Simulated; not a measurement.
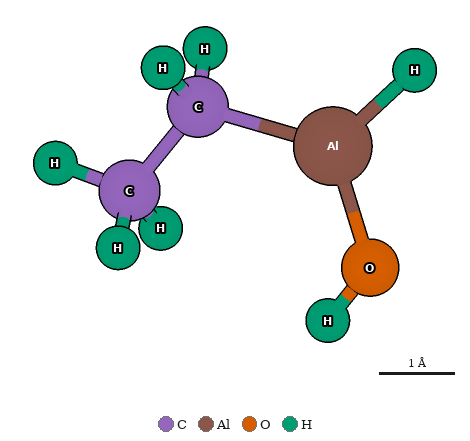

Fig. 1: The starting structure (ball-and-stick view, seen at a tilt). Sticks mark near contacts.

**Run report: C2H7AlO, geometry relaxation**

- system: C2H7AlO, SMILES C[CH2][AlH][OH]
- method: MP2/6-31G*, RHF

The geometry comes from this level: PBE0-D4/def2-TZVP.

Output:
```
The last accepted step is kept in runs//last_step.txt (removed where the run ends without a failure and the disk answers)
Functional definition: HF
  name "HF"
  exchange = exact_x
  correlation = 0
these checks for a lower state are left out or cut short: cluster_reference
874 factors; integrals over basis functions are off by at most 3.5e-4 eV
mean field evaluation 1: about -10788.7262 eV, gradient 4.2e1 eV
mean field evaluation 2: about -10788.7763 eV, gradient 4.2e1 eV
mean field evaluation 4: about -10792.4737 eV, gradient 3.3e0 eV
mean field evaluation 8: about -10792.5131 eV, gradient 1.4e-4 eV
mean field -10792.51313846 eV, -396.6175424101 hartree, gradient 3.8e-6 eV, S^2 0.000000; 0 other end points of the search recorded, 0 dependent functions left out
8 core orbitals not correlated: weight in the atoms' cores, before any rotation towards them, 1.000 or more for the frozen orbitals, at most 0.000 for the correlated occupied ones
reference -10792.51313846 eV, -396.6175424101 hartree; 12, 12 occupied and 58, 58 virtual orbitals, 874 factors
second order -13.55220249 eV of doubles, -0.00000000 eV of singles
the calculation of the forces begins
relax step   1: F+E_penalty+E_count = -10806.06534095 eV  Δ(F+E_penalty+E_count) = +0.000e0 eV  max|allowed force component| = 4.922e-1 eV/Å  Δτ_max = 0.0000 Å  (43 SCF iters, accepted)
these checks for a lower state are left out or cut short: starts, cluster_reference, orbital_swaps, neighbouring_geometries, increment
874 factors; integrals over basis functions are off by at most 3.6e-4 eV
mean field evaluation 16: about -10792.5065 eV, gradient 2.8e-1 eV
mean field -10792.50670444 eV, -396.6173059643 hartree, gradient 5.5e-6 eV, S^2 0.000000; 0 other end points of the search recorded, 0 dependent functions left out
[... from here on the field's lines of each further geometry are left out, up to the last ...]
relax step   2: F+E_penalty+E_count = -10806.07653522 eV  Δ(F+E_penalty+E_count) = -1.119e-2 eV  max|allowed force component| = 2.669e-1 eV/Å  Δτ_max = 0.0272 Å  (42 SCF iters, accepted)
relax step   3: F+E_penalty+E_count = -10806.07930821 eV  Δ(F+E_penalty+E_count) = -2.773e-3 eV  max|allowed force component| = 4.734e-2 eV/Å  Δτ_max = 0.0139 Å  (33 SCF iters, accepted)
relax step   4: F+E_penalty+E_count = -10806.07955533 eV  Δ(F+E_penalty+E_count) = -2.471e-4 eV  max|allowed force component| = 2.971e-2 eV/Å  Δτ_max = 0.0042 Å  (32 SCF iters, accepted)
relax step   5: F+E_penalty+E_count = -10806.07996713 eV  Δ(F+E_penalty+E_count) = -4.118e-4 eV  max|allowed force component| = 3.213e-2 eV/Å  Δτ_max = 0.0196 Å  (33 SCF iters, accepted)
relax step   6: F+E_penalty+E_count = -10806.08006151 eV  Δ(F+E_penalty+E_count) = -9.438e-5 eV  max|allowed force component| = 1.221e-3 eV/Å  Δτ_max = 0.0102 Å  (33 SCF iters, accepted)
relax step   7: F+E_penalty+E_count = -10806.08006465 eV  Δ(F+E_penalty+E_count) = -3.140e-6 eV  max|allowed force component| = 3.144e-3 eV/Å  Δτ_max = 0.0040 Å  (31 SCF iters, accepted)
relax step   8: F+E_penalty+E_count = -10806.08006617 eV  Δ(F+E_penalty+E_count) = -1.524e-6 eV  max|allowed force component| = 2.031e-3 eV/Å  Δτ_max = 0.0013 Å  (31 SCF iters, accepted)
8 core orbitals not correlated: weight in the atoms' cores, before any rotation towards them, 1.000 or more for the frozen orbitals, at most 0.000 for the correlated occupied ones
reference -10792.49651890 eV, -396.6169316526 hartree; 12, 12 occupied and 58, 58 virtual orbitals, 874 factors
second order -13.58354767 eV of doubles, -0.00000000 eV of singles
the calculation of the forces begins
relax step   9: F+E_penalty+E_count = -10806.08006657 eV  Δ(F+E_penalty+E_count) = -3.922e-7 eV  max|allowed force component| = 8.518e-4 eV/Å  Δτ_max = 0.0006 Å  (29 SCF iters, accepted)
```

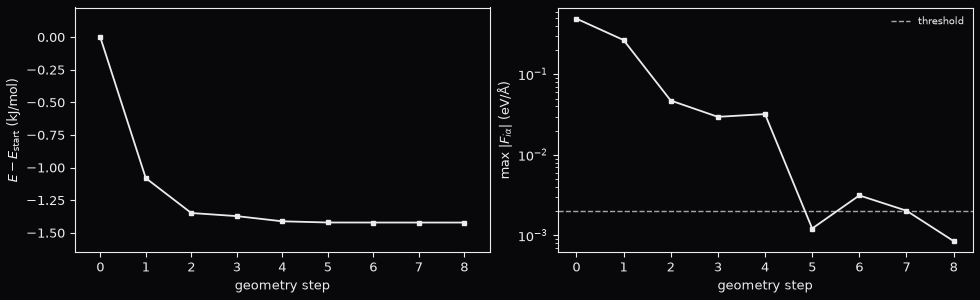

Fig. 2: Progress of the relaxation, step by step (the first geometry is step 0 here and step 1 in the log).

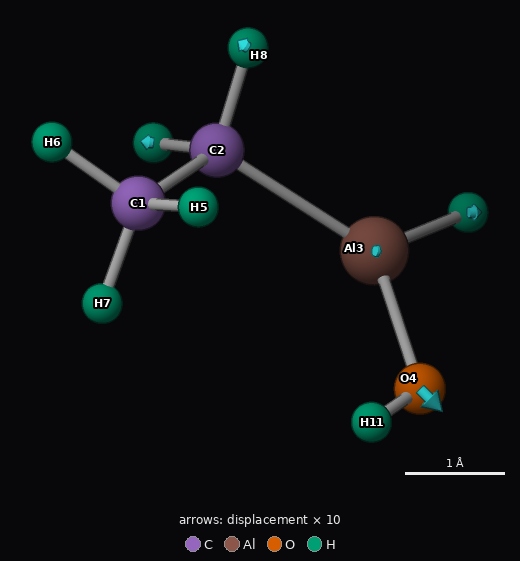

Fig. 3: The starting structure with the displacements as teal arrows, magnified 10 times (ball-and-stick view, seen at a tilt). The two geometries are laid on each other by the best rigid fit. O4 moves most after the best rigid fit: 0.034 Å. Largest moves by element: O 0.034 Å, H 0.016 Å, Al 0.010 Å, C 0.008 Å. Distances before and after: Al3–O4 1.701 → 1.725 Å, C2–Al3 1.957 → 1.970 Å, O4–H11 0.956 → 0.968 Å, C1–C2 1.529 → 1.536 Å. Among the angles that change: Al3–O4–H11 123.1° → 120.7°. Over 8 geometry steps the energy falls by 1.42 kJ/mol. The largest force component goes from 0.49 to 0.00085 eV/Å. (Atoms are counted from 1 in the order of the input.)

```
these checks for a lower state are left out or cut short: cluster_reference
874 factors; integrals over basis functions are off by at most 3.6e-4 eV
mean field -10792.49651890 eV, -396.6169316526 hartree, gradient 2.3e-6 eV, S^2 0.000000; 1 other end points of the search recorded, 0 dependent functions left out
8 core orbitals not correlated: weight in the atoms' cores, before any rotation towards them, 1.000 or more for the frozen orbitals, at most 0.000 for the correlated occupied ones
reference -10792.49651890 eV, -396.6169316526 hartree; 12, 12 occupied and 58, 58 virtual orbitals, 874 factors
second order -13.58354767 eV of doubles, -0.00000000 eV of singles
the calculation of the forces begins
Total energy: -10806.08006657 eV, -397.1161178221 hartree
Atom 0 at    -1.116716     0.832180     0.107580 Å, force    -0.000852    -0.000244    -0.000202 eV/Å
Atom 1 at     0.177733     0.391711     0.808336 Å, force     0.000323     0.000734     0.000176 eV/Å
Atom 2 at     1.262256    -0.953733    -0.138022 Å, force     0.000774    -0.000621    -0.000179 eV/Å
Atom 3 at     0.775115    -1.597674    -1.662642 Å, force    -0.000702     0.000385    -0.000251 eV/Å
Atom 4 at    -1.795093    -0.012004    -0.052330 Å, force    -0.000148    -0.000032     0.000008 eV/Å
Atom 5 at    -1.664788     1.578955     0.691585 Å, force     0.000240    -0.000144     0.000192 eV/Å
Atom 6 at    -0.912997     1.276401    -0.871995 Å, force     0.000252    -0.000095    -0.000076 eV/Å
Atom 7 at    -0.058043    -0.000617     1.807674 Å, force    -0.000083     0.000097    -0.000056 eV/Å
Atom 8 at     0.811620     1.269137     0.999288 Å, force     0.000193    -0.000121     0.000168 eV/Å
Atom 9 at     2.632605    -1.535134     0.413663 Å, force    -0.000059     0.000209     0.000511 eV/Å
Atom 10 at    -0.046493    -1.306121    -2.082637 Å, force     0.000063    -0.000168    -0.000291 eV/Å
Dipole moment:    -0.328029     0.277221     0.083530 e Å
Checks for a lower state left out: cluster_reference
```

Trajectory as extended XYZ (Å, eV, eV/Å), 9 frames, from step=1 to step=9:
```
11
Properties=species:S:1:pos:R:3:forces:R:3 step=1 energy=-10806.06534
C    -1.1116    0.8294    0.1064   -0.1551   0.0550  -0.0748
C     0.1759    0.3880    0.8020    0.1379   0.0144   0.1706
Al    1.2545   -0.9479   -0.1378    0.1788   0.1458   0.4084
O     0.7626   -1.5768   -1.6393    0.3378  -0.4284  -0.3085
H    -1.7910   -0.0119   -0.0587   -0.0166  -0.0375   0.0140
H    -1.6626    1.5750    0.6876   -0.0110   0.0245   0.0267
H    -0.9106    1.2733   -0.8729    0.0265   0.0249  -0.0267
H    -0.0493   -0.0100    1.8007   -0.0582   0.0054   0.0323
H     0.8188    1.2568    0.9979   -0.0172   0.0618  -0.0059
H     2.6223   -1.5227    0.4124    0.0691  -0.0329   0.0248
H    -0.0438   -1.3101   -2.0778   -0.4922   0.1671  -0.2608
11
Properties=species:S:1:pos:R:3:forces:R:3 step=2 energy=-10806.07654
C    -1.1144    0.8340    0.1107   -0.0880   0.0235  -0.0575
C     0.1769    0.3908    0.8072    0.0505   0.0255   0.0929
Al    1.2566   -0.9506   -0.1416    0.1038   0.0968   0.2668
O     0.7721   -1.5917   -1.6521    0.0408  -0.1910  -0.2564
H    -1.7939   -0.0087   -0.0524   -0.0024  -0.0054   0.0025
H    -1.6640    1.5799    0.6944    0.0049   0.0040   0.0117
H    -0.9115    1.2797   -0.8683    0.0035   0.0043  -0.0040
H    -0.0569   -0.0027    1.8067   -0.0073  -0.0100  -0.0029
H     0.8126    1.2661    1.0026    0.0016   0.0051  -0.0116
H     2.6278   -1.5272    0.4124    0.0067  -0.0061  -0.0037
H    -0.0401   -1.3265   -2.0992   -0.1141   0.0532  -0.0378
11
Properties=species:S:1:pos:R:3:forces:R:3 step=3 energy=-10806.07931
C    -1.1186    0.8374    0.1119   -0.0024   0.0026   0.0031
C     0.1764    0.3930    0.8100   -0.0048  -0.0014  -0.0039
Al    1.2591   -0.9524   -0.1388   -0.0086   0.0241   0.0147
O     0.7785   -1.6004   -1.6608    0.0198  -0.0463  -0.0473
H    -1.7990   -0.0051   -0.0494    0.0077   0.0012   0.0021
H    -1.6647    1.5836    0.6987    0.0041  -0.0029  -0.0002
H    -0.9161    1.2839   -0.8670    0.0046  -0.0047   0.0060
H    -0.0583   -0.0019    1.8089   -0.0023   0.0047  -0.0050
H     0.8125    1.2688    1.0025   -0.0054  -0.0042  -0.0020
H     2.6316   -1.5302    0.4126   -0.0058   0.0009  -0.0004
H    -0.0363   -1.3336   -2.1082   -0.0068   0.0261   0.0330
11
Properties=species:S:1:pos:R:3:forces:R:3 step=4 energy=-10806.07956
C    -1.1183    0.8370    0.1117    0.0019  -0.0007  -0.0004
C     0.1764    0.3930    0.8099   -0.0016   0.0006  -0.0045
Al    1.2600   -0.9514   -0.1396   -0.0200   0.0040  -0.0012
O     0.7781   -1.6019   -1.6617    0.0207  -0.0244  -0.0208
H    -1.7977   -0.0061   -0.0498    0.0006   0.0023  -0.0001
H    -1.6646    1.5829    0.6986    0.0006  -0.0020  -0.0024
H    -0.9147    1.2833   -0.8669   -0.0023  -0.0004   0.0014
H    -0.0592   -0.0015    1.8085    0.0038  -0.0006  -0.0022
H     0.8116    1.2692    1.0023   -0.0003  -0.0015   0.0012
H     2.6312   -1.5306    0.4128   -0.0003   0.0018  -0.0008
H    -0.0376   -1.3308   -2.1053   -0.0031   0.0208   0.0297
11
Properties=species:S:1:pos:R:3:forces:R:3 step=5 energy=-10806.07997
C    -1.1176    0.8348    0.1096    0.0052  -0.0049   0.0029
C     0.1769    0.3923    0.8085    0.0025  -0.0030  -0.0065
Al    1.2613   -0.9529   -0.1388   -0.0172  -0.0070  -0.0321
O     0.7777   -1.6010   -1.6638   -0.0028   0.0106   0.0153
H    -1.7959   -0.0089   -0.0510   -0.0086  -0.0021  -0.0026
H    -1.6642    1.5809    0.6955   -0.0043   0.0022  -0.0006
H    -0.9138    1.2801   -0.8692   -0.0023   0.0040  -0.0063
H    -0.0587   -0.0016    1.8071    0.0000  -0.0022   0.0068
H     0.8108    1.2692    1.0006    0.0074   0.0018   0.0019
H     2.6317   -1.5323    0.4138    0.0039  -0.0015   0.0019
H    -0.0429   -1.3176   -2.0919    0.0163   0.0021   0.0191
11
Properties=species:S:1:pos:R:3:forces:R:3 step=6 energy=-10806.08006
C    -1.1174    0.8335    0.1083    0.0008   0.0006  -0.0010
C     0.1774    0.3917    0.8077    0.0004  -0.0012   0.0011
Al    1.2620   -0.9537   -0.1388    0.0007  -0.0001   0.0008
O     0.7766   -1.5999   -1.6630   -0.0004   0.0003  -0.0004
H    -1.7963   -0.0102   -0.0523    0.0005  -0.0004   0.0004
H    -1.6646    1.5796    0.6938   -0.0008   0.0004   0.0001
H    -0.9141    1.2790   -0.8707   -0.0001  -0.0002  -0.0003
H    -0.0580   -0.0016    1.8068    0.0003   0.0006  -0.0007
H     0.8118    1.2686    0.9993   -0.0010  -0.0007  -0.0004
H     2.6325   -1.5335    0.4143   -0.0001   0.0000  -0.0001
H    -0.0447   -1.3103   -2.0849   -0.0005   0.0007   0.0006
11
Properties=species:S:1:pos:R:3:forces:R:3 step=7 energy=-10806.08007
C    -1.1169    0.8327    0.1077   -0.0008  -0.0031  -0.0003
C     0.1776    0.3914    0.8079    0.0013   0.0025   0.0015
Al    1.2623   -0.9539   -0.1383   -0.0012   0.0012   0.0000
O     0.7753   -1.5984   -1.6628    0.0013  -0.0006   0.0003
H    -1.7953   -0.0114   -0.0525   -0.0011   0.0007  -0.0006
H    -1.6647    1.5791    0.6924    0.0005   0.0000   0.0000
H    -0.9133    1.2775   -0.8716    0.0003  -0.0002   0.0002
H    -0.0580   -0.0012    1.8072   -0.0004   0.0006  -0.0007
H     0.8118    1.2686    0.9991    0.0005  -0.0004   0.0006
H     2.6328   -1.5341    0.4145   -0.0002  -0.0009  -0.0012
H    -0.0463   -1.3072   -2.0830   -0.0002   0.0002   0.0001
11
Properties=species:S:1:pos:R:3:forces:R:3 step=8 energy=-10806.08007
C    -1.1167    0.8321    0.1075    0.0000   0.0020   0.0002
C     0.1777    0.3916    0.8082    0.0000  -0.0013   0.0010
Al    1.2623   -0.9538   -0.1381    0.0003  -0.0004   0.0000
O     0.7750   -1.5977   -1.6627   -0.0004   0.0006   0.0005
H    -1.7952   -0.0119   -0.0525    0.0005  -0.0005   0.0003
H    -1.6647    1.5789    0.6917   -0.0003  -0.0001  -0.0005
H    -0.9129    1.2765   -0.8720   -0.0004   0.0001  -0.0003
H    -0.0581   -0.0007    1.8076    0.0002  -0.0004  -0.0001
H     0.8118    1.2689    0.9993   -0.0006   0.0008  -0.0005
H     2.6327   -1.5347    0.4139    0.0001  -0.0005  -0.0003
H    -0.0468   -1.3061   -2.0824    0.0004  -0.0004  -0.0003
11
Properties=species:S:1:pos:R:3:forces:R:3 step=9 energy=-10806.08007
C    -1.1167    0.8322    0.1076   -0.0009  -0.0002  -0.0002
C     0.1777    0.3917    0.8083    0.0003   0.0007   0.0002
Al    1.2623   -0.9537   -0.1380    0.0008  -0.0006  -0.0002
O     0.7751   -1.5977   -1.6626   -0.0007   0.0004  -0.0003
H    -1.7951   -0.0120   -0.0523   -0.0001   0.0000   0.0000
H    -1.6648    1.5790    0.6916    0.0002  -0.0001   0.0002
H    -0.9130    1.2764   -0.8720    0.0003  -0.0001  -0.0001
H    -0.0580   -0.0006    1.8077   -0.0001   0.0001  -0.0001
H     0.8116    1.2691    0.9993    0.0002  -0.0001   0.0002
H     2.6326   -1.5351    0.4137   -0.0001   0.0002   0.0005
H    -0.0465   -1.3061   -2.0826    0.0001  -0.0002  -0.0003
```

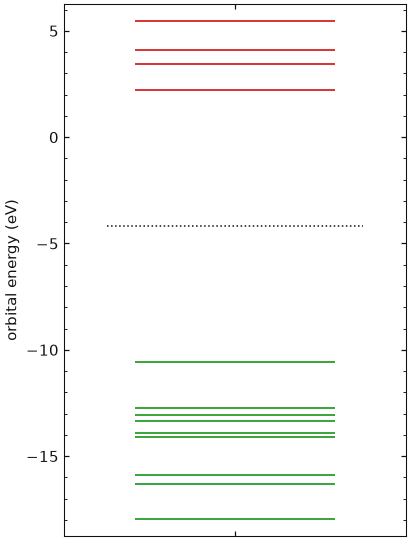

Fig. 4: Orbital energies near the frontier (SCF reference); the dotted line parts filled from empty levels, and levels within 0.02 eV of each other stand side by side. Highest filled −10.58 eV, lowest empty 2.24 eV, 12.82 eV apart.

This output came from the following input.

The input:
```yaml
basis:
  gaussian:
    orbitals: "6-31G*"
crystal:
  periodic: [false, false, false]
  atoms:
    - symbol: C
      position_ang: [-1.111600, 0.829400, 0.106400]
    - symbol: C
      position_ang: [0.175900, 0.388000, 0.802000]
    - symbol: Al
      position_ang: [1.254500, -0.947900, -0.137800]
    - symbol: O
      position_ang: [0.762600, -1.576800, -1.639300]
    - symbol: H
      position_ang: [-1.791000, -0.011900, -0.058700]
    - symbol: H
      position_ang: [-1.662600, 1.575000, 0.687600]
    - symbol: H
      position_ang: [-0.910600, 1.273300, -0.872900]
    - symbol: H
      position_ang: [-0.049300, -0.010000, 1.800700]
    - symbol: H
      position_ang: [0.818800, 1.256800, 0.997900]
    - symbol: H
      position_ang: [2.622300, -1.522700, 0.412400]
    - symbol: H
      position_ang: [-0.043800, -1.310100, -2.077800]
output: {orbitals: {seedname: orbitals}}
relax:
  f_tol: 0.002
correlation:
  method: mp2
```

Command:
```bash
dft run molecule.yaml --threads 1 --pin off --max-ram 3480MiB --events-out events.jsonl --progress --plain --runs-dir runs
```

Results in brief:

```csv
quantity,value
outcome,converged
total energy,−397.116118 hartree
SCF energy,−396.616932 hartree
MP2 energy,−397.116118 hartree
correlation energy,−0.499186 hartree
basis functions,78
largest force,0.001 eV/Å
SCF solution under orbital rotations,stable
HOMO of the SCF reference,−10.58 eV
LUMO of the SCF reference,2.24 eV
hardware,"1 thread of Arm Neoverse V2, 24 GiB of memory available, shared host"
wall time,22 s
peak memory,0.16 GiB
```
